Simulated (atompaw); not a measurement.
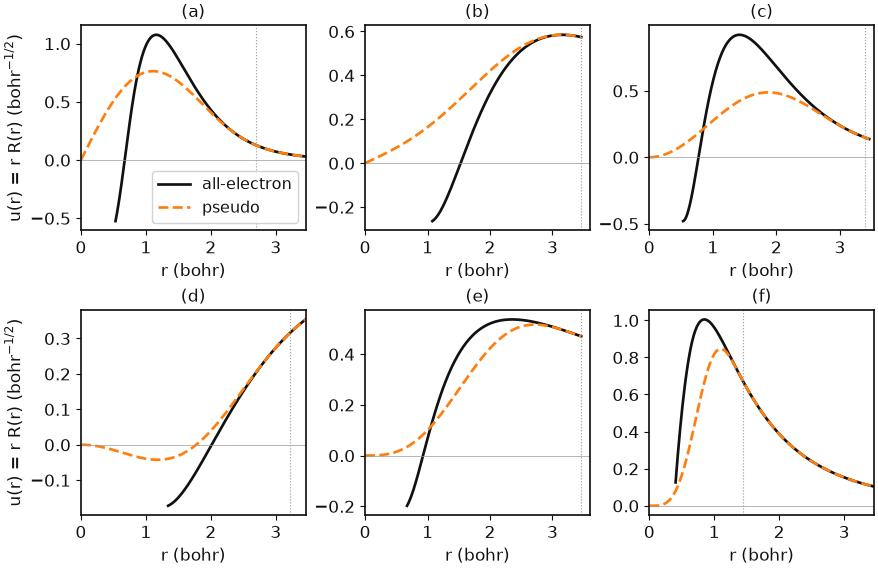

All-electron valence functions (solid) with their pseudo partners (dashed). Dotted lines mark the matching radii. The all-electron curves start outside the innermost oscillations, which aren't drawn.

atompaw 4.2.0.5, LDA (PW92), scalar-relativistic. The levels are (a) -59.45 eV, (b) -4.84 eV, (c) -25.74 eV, (d) -1.38 eV, (e) -1.49 eV, (f) -5.67 eV.

Identify the atom and the shell in each panel.

Einsteinium (Es), core [Xe] 4f14 5d10, valence 5f11 6s2 6p6 6d0 7s1.5 7p0.5 (neutral): (a) 6s, (b) 7s, (c) 6p, (d) 7p, (e) 6d, (f) 5f.

Are the pseudo-waves norm-conserving?

No. It is a PAW set: the norm inside the radius is free, and the augmentation charge carries the difference.

The atompaw run behind this took 16 s of wall time on one thread (processor not recorded).
